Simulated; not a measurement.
# A GaAs/AlAs heterostructure: alignment and tunnelling, part 4 of 4

Wanted: offsets, T(E) and decay with thickness for GaAs/AlAs. The lead is GaAs zinc blende(001) and the layer set into it AlAs zinc blende(001), on a common net of side 4.052 Å (-0.3 % and +0.0 % against typed lattice constants near PBE's). Layer spacings come from each crystal relaxed along the normal on that net, and the joins take bond lengths estimated from both crystals. The first steps treat the bulk crystals alone. PBEsol has lattice constants of its own, so the true strain differs. A measured valence offset exists (0.57 eV, GaAs higher) and is compared at the end.

PBEsol DFT, plane waves, PAW files (the session's first sound run).

So far. Step 9 (Transmission through the layer, stack GaAs 12 / AlAs 8 …): At the listed wavevectors the lead's channels close after -0.22 eV and open again at +0.08 eV (grid energies). At +0.28 eV, 0.2 eV over the upper of these grid energies, the mean transmission is 0.30, and at -0.42 eV it is 0.48. In the worse lead the potential repeats within 1.1 meV, which the program lets pass. Step 11 (Aligning the bands): The valence offset is -0.50 eV.

## (13) Relaxing the interfaces

This step: PBEsol DFT, plane waves, PAW files.

The stack is relaxed at a fixed cell, since the spacings at the joins were only estimated. The total length stays as laid. The atoms in the middle of the lead are held.

Contents of input.yaml:

```yaml
crystal:
  lattice:
    - [4.052, 0.0, 0.0]
    - [0.0, 4.052, 0.0]
    - [0.0, 0.0, 27.9828976907]
  atoms:
    - { symbol: As, position: [0.5, 0.0, 0.0] }
    - { symbol: Ga, position: [0.5, 0.5, 0.0498974901] }
    - { symbol: As, position: [0.0, 0.5, 0.0997949803] }
    - { symbol: Ga, position: [0.0, 0.0, 0.1496924704] }
    - { symbol: As, position: [0.5, 0.0, 0.1995899606] }
    - { symbol: Ga, position: [0.5, 0.5, 0.2494874507] }
    - { symbol: As, position: [0.0, 0.5, 0.2993849409] }
    - { symbol: Ga, position: [0.0, 0.0, 0.349282431] }
    - { symbol: As, position: [0.5, 0.0, 0.3991799212] }
    - { symbol: Ga, position: [0.5, 0.5, 0.4490774113] }
    - { symbol: As, position: [0.0, 0.5, 0.4989749014] }
    - { symbol: Ga, position: [0.0, 0.0, 0.5488723916] }
    - { symbol: As, position: [0.5, 0.0, 0.5992118622] }
    - { symbol: Al, position: [0.5, 0.5, 0.6493657663] }
    - { symbol: As, position: [0.0, 0.5, 0.6995196704] }
    - { symbol: Al, position: [0.0, 0.0, 0.7496735745] }
    - { symbol: As, position: [0.5, 0.0, 0.7998274785] }
    - { symbol: Al, position: [0.5, 0.5, 0.8499813826] }
    - { symbol: As, position: [0.0, 0.5, 0.9001352867] }
    - { symbol: Al, position: [0.0, 0.0, 0.9502891908] }
kpoints:
  mp_grid: { grid: [6, 6, 1] }
scf:
  occupations: { method: fixed }
  max_iter: 120
hamiltonian:
  xc: pbesol
output:
  eigenvalues: false
  forces: true
relax:
  f_tol: 0.03
  max_steps: 40
  constraints: [{ sites: [2, 3, 4, 5, 6, 7, 8, 9] }]
```

The run is started by

```sh
$ dft run input.yaml --threads 4 --pin off --max-ram 16384MiB --backend cpu --events-out ev --progress --plain --runs-dir out
```

Numbers of over 12 decimals in the logs are rounded to 6 here.

Log:

```text
settings of this run that can trade accuracy for cost: output.eigenvalues: false. Do not mix this run's numbers with those of runs without the same settings; the input reference describes each key
[...]
Crystal: 20 atoms, lattice volume = 459.443 Å³
Basis set: ecut = 420 eV, 9021 PW (Γ), exchange–correlation on 60×60×384 points (8 copies of the dense FFT grid, shifted against one another)
Bands: 144, of which v1, the nominal top of the filled ones, is band 120 counted from 1 (119 counted from 0)
Symmetry: 4 space group operations
[...]
k-points: 16 of 36
[...]
SCF iter   1: F=—  HF=-72694.842627 eV  |F-HF|=—  |Δ(HF+E_count)|=         —  Δρ=3.03e-3  dr2=7.74e-2  ethr=1.77e-3  ⟨swp⟩=4.8  Hψ=6882  notcnv=0  defer=307
[...]
SCF iter   6: F=-72694.812984 eV  HF=-72694.812994 eV  |F-HF|=1.06e-5  |Δ(HF+E_count)|=   8.65e-5  Δρ=5.71e-5  dr2=1.37e-5  ethr=9.37e-9  ⟨swp⟩=4.0  Hψ=8128  notcnv=0
SCF 1 converged in 6 iterations: F = -72694.812984 eV  dr2 = 1.37e-5
[...]
relax step   1: F+E_penalty+E_count = -72694.81298364 eV  Δ(F+E_penalty+E_count) = +0.000e0 eV  max|allowed force component| = 5.264e-2 eV/Å  Δτ_max = 0.0000 Å  (6 SCF iters, dr2 threshold 2.25e-5 eV, accepted)
[...]
SCF iter   6: F=-72694.813532 eV  HF=-72694.813532 eV  |F-HF|=1.32e-8  |Δ(HF+E_count)|=   5.00e-8  Δρ=2.87e-6  dr2=6.19e-8  ethr=4.17e-11  ⟨swp⟩=3.0  Hψ=8059  notcnv=0
SCF 2 converged in 6 iterations: F = -72694.813532 eV  dr2 = 6.19e-8
[...]
relax step   2: F+E_penalty+E_count = -72694.81353202 eV  Δ(F+E_penalty+E_count) = -5.484e-4 eV  max|allowed force component| = 1.056e-2 eV/Å  Δτ_max = 0.0150 Å  (6 SCF iters, accepted)
SCF converged after 6 iterations
Free energy (F): -72694.813532 eV
[...]
Internal energy: -72694.813532 eV  (E = F + TS)
E sigma→0 (E₀):  -72694.813532 eV
Fermi energy:    7.238845 eV
[...]
--- Forces (eV/Å), atoms counted from 1 ---
  atom   1  As     0.00000000     0.00000000     0.00050518
  atom   2  Ga    -0.00000000     0.00000000    -0.00883804
  atom   3  As     0.00000000     0.00000000     0.00250742
  atom   4  Ga    -0.00000000     0.00000000    -0.00255429
  atom   5  As    -0.00000000     0.00000000    -0.00168129
  atom   6  Ga     0.00000000     0.00000000     0.00024781
  atom   7  As     0.00000000     0.00000000     0.00003855
  atom   8  Ga    -0.00000000     0.00000000    -0.00034509
  atom   9  As     0.00000000     0.00000000     0.00213068
  atom  10  Ga     0.00000000     0.00000000     0.00774313
  atom  11  As    -0.00000000     0.00000000    -0.00419620
  atom  12  Ga    -0.00000000     0.00000000    -0.00940686
  atom  13  As    -0.00000000     0.00000000    -0.00002353
  atom  14  Al     0.00000000     0.00000000     0.00938651
  atom  15  As    -0.00000000     0.00000000    -0.00016551
  atom  16  Al    -0.00000000     0.00000000    -0.00151578
  atom  17  As    -0.00000000     0.00000000    -0.00135935
  atom  18  Al    -0.00000000     0.00000000    -0.00328193
  atom  19  As     0.00000000     0.00000000     0.00026039
  atom  20  Al     0.00000000     0.00000000     0.01055506
  max |Σ_I F_I| component: 6.87e-6 eV/Å
--- Relaxed structure (2 steps of the walk, 2 accepted, 0 SCFs on fresh bases) ---
  F+E_penalty+E_count = -72694.81353202 eV   max|allowed force component| = 1.056e-2 eV/Å
  atoms:
    - { symbol: As, position: [0.500000, 0.0, -0.000250228] }
    - { symbol: Ga, position: [0.500000, 0.500000, 0.049891] }
    - { symbol: As, position: [0.0, 0.500000, 0.099795] }
    - { symbol: Ga, position: [0.0, 0.0, 0.149692] }
    - { symbol: As, position: [0.500000, 0.0, 0.199590] }
    - { symbol: Ga, position: [0.500000, 0.500000, 0.249487] }
    - { symbol: As, position: [0.0, 0.500000, 0.299385] }
    - { symbol: Ga, position: [0.0, 0.0, 0.349282431] }
    - { symbol: As, position: [0.500000, 0.0, 0.399180] }
    - { symbol: Ga, position: [0.500000, 0.500000, 0.4490774113] }
    - { symbol: As, position: [0, 0.500000, 0.499003] }
    - { symbol: Ga, position: [0, 0.0, 0.548933] }
    - { symbol: As, position: [0.500000, 0.0, 0.599000] }
    - { symbol: Al, position: [0.500000, 0.500000, 0.648925] }
    - { symbol: As, position: [-5.249251209150773e-19, 0.500000, 0.699063] }
    - { symbol: Al, position: [-5.207594103942592e-19, 0.0, 0.749221] }
    - { symbol: As, position: [0.500000, 0.0, 0.799374] }
    - { symbol: Al, position: [0.500000, 0.500000, 0.849520] }
    - { symbol: As, position: [-5.60490678975209e-19, 0.500000, 0.899648] }
    - { symbol: Al, position: [-6.159499125466459e-19, 0.0, 0.949754] }
[...]
```

Run time: 45 s. Hardware: 4 threads of Arm Neoverse V1, shared host; peak memory 1.8 GiB.

The steps of the relaxation:

```csv
step,energy less that of the first step (eV),largest force component (eV/Å)
1,0.0000,0.0526
2,-0.0005,0.0106
```

Forces are held to the 4 operations that the run works with; a distortion that breaks them can't arise in this run.

The atoms that moved most (Å):

```csv
atom,dx,dy,dz,length
Al20,0.000,0.000,-0.015,0.015
As19,0.000,0.000,-0.014,0.014
Al18,0.000,0.000,-0.013,0.013
As15,0.000,0.000,-0.013,0.013
As17,0.000,0.000,-0.013,0.013
Al16,0.000,0.000,-0.013,0.013
Al14,0.000,0.000,-0.012,0.012
As1,0.000,0.000,-0.007,0.007
```

This step gave:

| Property | Result |
| --- | --- |
| free energy | -72694.8135 eV |
| Fermi energy | 7.239 eV |

The largest force component on a free atom ends at 0.011 eV/Å.

## (14) T(E) with relaxed joins, stack GaAs 12 / AlAs 8, barrier thickness 11.22 Å

This step: PBEsol DFT, plane waves, PAW files; ballistic transmission by layer matching, the first crystal as both leads.

T(E) again on the relaxed positions.

Contents of input.yaml:

```yaml
crystal:
  lattice:
    - [4.052, 0.0, 0.0]
    - [0.0, 4.052, 0.0]
    - [0.0, 0.0, 27.9828976907]
  atoms:
    - { symbol: As, position: [0.5, 0.0, -0.0002502278] }
    - { symbol: Ga, position: [0.5, 0.5, 0.0498906509] }
    - { symbol: As, position: [0.0, 0.5, 0.0997949803] }
    - { symbol: Ga, position: [0.0, 0.0, 0.1496924704] }
    - { symbol: As, position: [0.5, 0.0, 0.1995899606] }
    - { symbol: Ga, position: [0.5, 0.5, 0.2494874507] }
    - { symbol: As, position: [0.0, 0.5, 0.2993849409] }
    - { symbol: Ga, position: [0.0, 0.0, 0.349282431] }
    - { symbol: As, position: [0.5, 0.0, 0.3991799212] }
    - { symbol: Ga, position: [0.5, 0.5, 0.4490774113] }
    - { symbol: As, position: [0.0, 0.5, 0.4990034748] }
    - { symbol: Ga, position: [0.0, 0.0, 0.5489326557] }
    - { symbol: As, position: [0.5, 0.0, 0.5990002222] }
    - { symbol: Al, position: [0.5, 0.5, 0.6489254419] }
    - { symbol: As, position: [0.0, 0.5, 0.699063242] }
    - { symbol: Al, position: [0.0, 0.0, 0.7492207683] }
    - { symbol: As, position: [0.5, 0.0, 0.7993742179] }
    - { symbol: Al, position: [0.5, 0.5, 0.8495200363] }
    - { symbol: As, position: [0.0, 0.5, 0.8996479337] }
    - { symbol: Al, position: [0.0, 0.0, 0.9497536154] }
kpoints:
  mp_grid: { grid: [6, 6, 1] }
scf:
  occupations: { method: fermi_dirac, width: 0.02585 }
  max_iter: 120
hamiltonian:
  xc: pbesol
output:
  eigenvalues: true
  transmission:
    leads: [[5, 7]]
    kpoints: [[0.0, 0.0]]
    e_range: [-1.62, 2.08]
    de: 0.05
  write_potential: true
  write_density: true
  volumetric_format: npy
checkpoint:
  write: relaxed.run
  compress: false
  write_wavefunctions: false
```

Log:

```text
[...]
Crystal: 20 atoms, lattice volume = 459.443 Å³
Basis set: ecut = 420 eV, 9021 PW (Γ)
Bands: 144, of which v1, the nominal top of the filled ones, is band 120 counted from 1 (119 counted from 0)
Symmetry: 4 space group operations
[...]
k-points: 16 of 36
[...]
SCF iter   1: F=—  HF=-72694.842710 eV  |F-HF|=—  |Δ(HF+E_count)|=         —  Δρ=3.00e-3  dr2=7.68e-2  ethr=1.77e-3  ⟨swp⟩=5.9  Hψ=8426  notcnv=0  defer=34
[...]
SCF iter   9: F=-72694.813483 eV  HF=-72694.813483 eV  |F-HF|=5.30e-9  |Δ(HF+E_count)|=   8.04e-8  Δρ=1.05e-6  dr2=1.54e-8  ethr=4.17e-11  ⟨swp⟩=8.7  Hψ=9107  notcnv=0
SCF 1 converged in 9 iterations: F = -72694.813483 eV  dr2 = 1.54e-8
[...]
transmission: 4 of 35 steps passed
transmission: 12 of 35 steps passed
[...]
transmission: 35 of 35 steps passed
SCF converged after 9 iterations
Free energy (F): -72694.813483 eV
[...]
Internal energy: -72694.813483 eV  (E = F + TS)
E sigma→0 (E₀):  -72694.813483 eV
Entropy (-TS):   -0.000000 eV (-0.000 meV/atom)
Fermi energy:    7.620553 eV
[...]
--- Band table (eV; the first three rows and the last of 16) ---
  k-point 0: bands = [... 116 lower, 6.7483, 7.1697, 7.1698, 7.2388, 7.9988, 8.2928, 8.5234, 8.5988, ... 20 higher]
  k-point 1: bands = [... 116 lower, 6.7195, 6.8877, 6.9131, 7.0626, 8.7197, 8.9610, 8.9854, 8.9916, ... 20 higher]
  k-point 2: bands = [... 116 lower, 6.3614, 6.4175, 6.5221, 6.6780, 8.6024, 8.6922, 9.1155, 9.1915, ... 20 higher]
  k-point 15: bands = [... 116 lower, 4.7569, 4.7589, 4.7679, 4.7679, 8.4817, 8.5124, 9.0380, 9.0384, ... 20 higher]
--- Transmission ---
  basis      : 145 plane waves across, 35 finite elements along
  points     : 1, as listed
[...]
crystal 0  : Ga1As1, at the sites [5, 7], period 2.7926 Å, over 18.15 Å; its Hamiltonian steps by up to 1.3 meV
[...]
channels       : 0.000000e0 a spin
[...]
slowest decay  : 0.0134 /Å at (0.0000, 0.0000)
  junction   : crystal 0 to crystal 0, 9.07 to 34.27 Å
    transmission   : 0.000000e0 a spin
[...]
```

Elapsed: 50 s, on 4 threads; peak memory 1.9 GiB; 3.3 min of CPU time.

This step gave:

| Property | Result |
| --- | --- |
| Fermi energy | 7.621 eV |
| potential step in the lower lead | 1.3 meV |

One spin. Transmission, mean over the listed wavevectors against energy, zero at the Fermi level:

```csv
energy (eV),"transmission, mean over the listed wavevectors"
-1.5200,2.74
-1.2700,2.66
-1.0200,2.12
-0.7700,1.14
-0.5200,0.585
-0.2700,0.371
-0.0200,0
0.2300,0.281
0.4800,0.361
0.6300,0.562
0.7300,0.278
0.9300,1.07
0.9800,0.995
1.2300,1.41
1.4800,1.95
1.7300,2.25
1.7800,2.25
1.9800,1.95
```

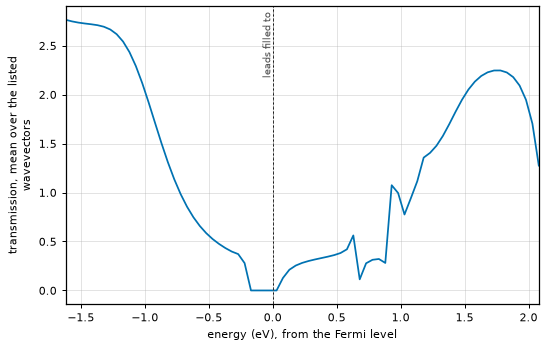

Transmission, mean over the listed wavevectors, plotted against energy.

At the listed wavevectors the lead's channels close after -0.22 eV and open again at +0.08 eV (grid energies). At +0.28 eV, 0.2 eV over the upper of these grid energies, the mean transmission is 0.30, and at -0.42 eV it is 0.48. In the worse lead the potential repeats within 1.3 meV, which the program lets pass.

## (15) Band offsets on the relaxed joins

This step: Band offsets by the line-up of averaged potentials, PBEsol DFT, plane waves, PAW files.

The spacings at the joins set the interface dipole, so the alignment is repeated on the relaxed stack.

Contents of align.yaml:

```yaml
offset:
  left: { bulk: { run: GaAs.run }, window: [4.893, 10.478], period: 2.7926 }
  right: { bulk: { run: AlAs.run }, window: [19.804, 23.543], period: 2.8069 }
  interface: { run: relaxed.run, axis: 3 }
```

The run is started by

```sh
$ dft align-bands align.yaml -- --threads 4 --pin off
```

Log:

```text
valence offset -0.502 eV, conduction offset +0.493 eV (right less left)
[...]
line-up +0.1619 eV
```

It took 0.09 s on 4 threads.

This step gave:

```
valence-band offset                            : -0.5018 eV
conduction-band offset                         : 0.4927 eV
line-up of the mean potentials                 : 0.1619 eV
climb of the potential across the left window  : 8.59e-4 eV
climb of the potential across the right window : -0.004477 eV
```

The valence offset is -0.50 eV. Inside the windows the averaged potential varies by 0.0048 eV at most, within the program's limit of 0.03 eV. By hand: the valence edge lies +1.836 eV from the mean potential in the first crystal and +1.173 eV in the second, and the means differ by +0.162 eV across the join, so the offset is (+1.173) − (+1.836) + (+0.162) = -0.502 eV.

## (16) A check of the settings: scf.n_extra_bands = 16

This step: PBEsol DFT, plane waves, PAW files; ballistic transmission by layer matching, the first crystal as both leads; changed: scf.n_extra_bands = 16.

System of this step: GaAs (12) / AlAs (2). The cell holds 14 atoms: 7 As, 6 Ga and 1 Al. Its edges and angles: a = 4.052 Å, b = 4.052 Å, c = 19.771 Å, α = 84.1°, β = 84.1°, γ = 90.0°. Regions: 0: GaAs, 12 atoms (6 As and 6 Ga); 1: AlAs, 2 atoms (1 As and 1 Al). The structure's axis is c.

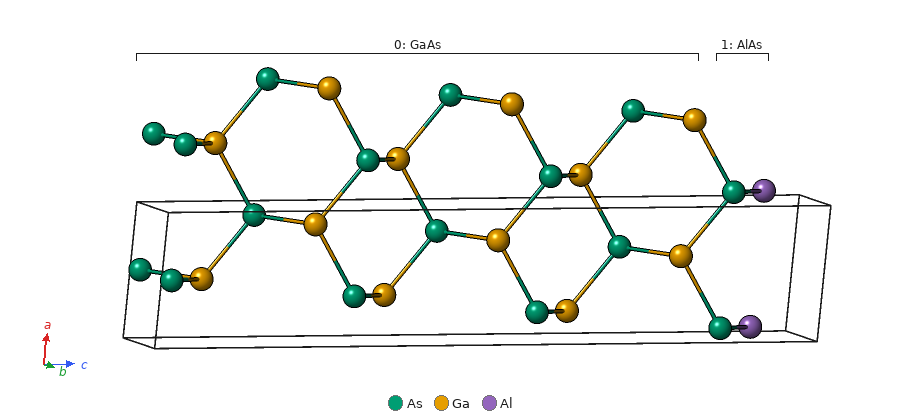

The cell of this step (arsenic teal, gallium orange, aluminium purple). 2×1×1 cells are drawn. Some periodic images of atoms are drawn too.

This run repeats an earlier one, its twin (the barrier run, GaAs 12 / AlAs 2), with one setting changed (scf.n_extra_bands; files written aside). It is meant to test whether the numerical route changes the result or only the time. Where the input is shown as a difference, that is against the step before, not the twin.

Contents of input.yaml:

```yaml
crystal:
  lattice:
    - [4.052, 0.0, 0.0]
    - [0.0, 4.052, 0.0]
    - [2.026, 2.026, 19.562188289]
  atoms:
    - { symbol: As, position: [0.5, 0.0, 0.0] }
    - { symbol: Ga, position: [0.4643118566, 0.4643118566, 0.0713762868] }
    - { symbol: As, position: [-0.0713762868, 0.4286237132, 0.1427525736] }
    - { symbol: Ga, position: [-0.1070644302, -0.1070644302, 0.2141288604] }
    - { symbol: As, position: [0.3572474264, -0.1427525736, 0.2855051472] }
    - { symbol: Ga, position: [0.321559283, 0.321559283, 0.356881434] }
    - { symbol: As, position: [-0.2141288604, 0.2858711396, 0.4282577208] }
    - { symbol: Ga, position: [-0.2498170038, -0.2498170038, 0.4996340076] }
    - { symbol: As, position: [0.2144948528, -0.2855051472, 0.5710102944] }
    - { symbol: Ga, position: [0.1788067094, 0.1788067094, 0.6423865812] }
    - { symbol: As, position: [-0.356881434, 0.143118566, 0.713762868] }
    - { symbol: Ga, position: [-0.3925695774, -0.3925695774, 0.7851391548] }
    - { symbol: As, position: [0.0714261619, -0.4285738381, 0.8571476763] }
    - { symbol: Al, position: [0.0355546237, 0.0355546237, 0.9288907526] }
kpoints:
  mp_grid: { grid: [6, 6, 1] }
scf:
  occupations: { method: fermi_dirac, width: 0.02585 }
  max_iter: 120
  n_extra_bands: 16
hamiltonian:
  xc: pbesol
output:
  eigenvalues: true
  transmission:
    leads: [[5, 7]]
    kpoints: [[0.0, 0.0]]
    e_range: [-1.62, 2.08]
    de: 0.05
  write_potential: true
  write_density: true
  volumetric_format: npy
```

The run is started by

```sh
$ dft run input.yaml --threads 4 --pin off --max-ram 16384MiB --backend cpu --events-out ev --progress --plain --runs-dir out
```

Log:

```text
[...]
Crystal: 14 atoms, lattice volume = 321.186 Å³
Basis set: ecut = 420 eV, 6285 PW (Γ)
Bands: 109, of which v1, the nominal top of the filled ones, is band 93 counted from 1 (92 counted from 0)
Symmetry: 1 space group operations
k-points: 20 of 36 (time reversal used)
[...]
SCF iter   1: F=—  HF=-56679.517722 eV  |F-HF|=—  |Δ(HF+E_count)|=         —  Δρ=3.09e-3  dr2=5.22e-2  ethr=1.77e-3  ⟨swp⟩=6.0  Hψ=7703  notcnv=0  defer=14
[...]
SCF iter   8: F=-56679.494713 eV  HF=-56679.494713 eV  |F-HF|=5.92e-8  |Δ(HF+E_count)|=   3.91e-7  Δρ=4.33e-6  dr2=6.09e-8  ethr=5.38e-11  ⟨swp⟩=7.1  Hψ=8111  notcnv=0
SCF 1 converged in 8 iterations: F = -56679.494713 eV  dr2 = 6.09e-8
[...]
transmission: 4 of 25 steps passed
transmission: 12 of 25 steps passed
transmission: 20 of 25 steps passed
transmission: 25 of 25 steps passed
SCF converged after 8 iterations
Free energy (F): -56679.494713 eV
[...]
Internal energy: -56679.494708 eV  (E = F + TS)
E sigma→0 (E₀):  -56679.494710 eV
Entropy (-TS):   -0.000006 eV (-0.000 meV/atom)
Fermi energy:    7.895881 eV
[...]
--- Band table (eV; the first three rows and the last of 20) ---
  k-point 0: bands = [... 89 lower, 6.8180, 7.5628, 7.5630, 7.6768, 8.1143, 8.7834, 8.9035, 9.1923, ... 12 higher]
  k-point 1: bands = [... 89 lower, 6.9034, 7.0407, 7.1390, 7.4380, 9.1808, 9.2992, 9.3795, 9.4699, ... 12 higher]
  k-point 2: bands = [... 89 lower, 6.6372, 6.8148, 6.8195, 7.0208, 8.8048, 9.1390, 9.4153, 9.6944, ... 12 higher]
  k-point 19: bands = [... 89 lower, 4.9080, 4.9260, 5.0833, 5.0969, 9.0168, 9.2862, 9.3542, 9.5045, ... 12 higher]
--- Transmission ---
  basis      : 145 plane waves across, 25 finite elements along
  points     : 1, as listed
[...]
channels       : 0.000000e0 a spin
[...]
slowest decay  : 0.0149 /Å at (0.0000, 0.0000)
  junction   : crystal 0 to crystal 0, 10.47 to 27.24 Å
    transmission   : 0.000000e0 a spin
[...]
```

Elapsed: 33 s, on 4 threads; peak memory 1.2 GiB.

This step gave:

```
free energy                      : -56679.4947 eV
Fermi energy                     : 7.896 eV
potential step in the lower lead : 0.4 meV
```

One spin. Transmission, mean over the listed wavevectors against energy, zero at the Fermi level:

| energy (eV) | transmission, mean over the listed wavevectors |
| --- | --- |
| -1.5200 | 2.83 |
| -1.2700 | 2.82 |
| -1.0200 | 2.80 |
| -0.7700 | 2.75 |
| -0.5200 | 2.62 |
| -0.2700 | 0.929 |
| -0.0200 | 0 |
| 0.2300 | 0.904 |
| 0.4800 | 0.929 |
| 0.6300 | 0.931 |
| 0.7300 | 0.926 |
| 0.9800 | 1.17 |
| 1.2300 | 2.18 |
| 1.4800 | 2.42 |
| 1.7300 | 2.47 |
| 1.9800 | 2.37 |

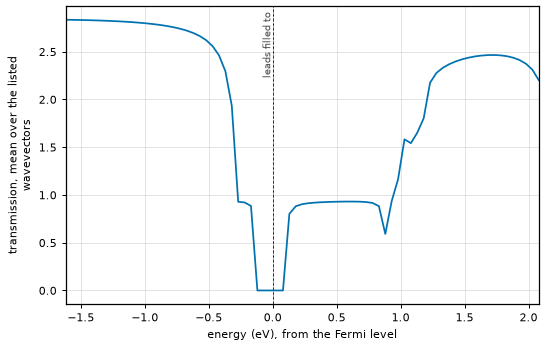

Transmission, mean over the listed wavevectors, plotted against energy.

The mean transmission between -1.62 and +2.08 eV is 1.89 against 1.89 in the twin: no change within 1 %.

## (17) What came out

```
valence-band offset (barrier less lead)    : -0.499 eV
conduction-band offset (barrier less lead) : 0.496 eV
valence-band offset, relaxed joins         : -0.502 eV
conduction-band offset, relaxed joins      : 0.493 eV
```

**Reading.** On joins as laid the valence offset is -0.50 eV and the conduction offset +0.50 eV. The second crystal's gap straddles the lead's (type I), so it is a barrier for electrons and for holes. The offsets join the lowest edges, whatever their valley, so carriers of one wavevector can meet a higher barrier. On relaxed joins the offsets are -0.50 and +0.49 eV, of the same type. Experiment puts the valence edge of GaAs 0.57 ± 0.01 eV above that of AlAs (ballistic carrier spectroscopy, as the slope over an AlGaAs series; Bandgap and Band Offsets Determination of Semiconductor Heterostructures using Three-terminal Ballistic Carrier Spectroscopy, 2009). This run gives +0.50 eV, within 0.1 eV of it. Strain and layer thickness needn't match the sample's. A semilocal functional narrows gaps, and that error enters the offsets. The transmission is the mean over the listed wavevectors alone, without spin-orbit coupling.

[Logs are printed without paths, hosts, clocks, repeated set-up lines and the standing remarks that a program may print on its own settings, such as how far it seeks lower states.]

[Hosts, paths, dates, database ids (printed as entryN), source tags and the programs' standing remarks are cut or masked in the printed files.]
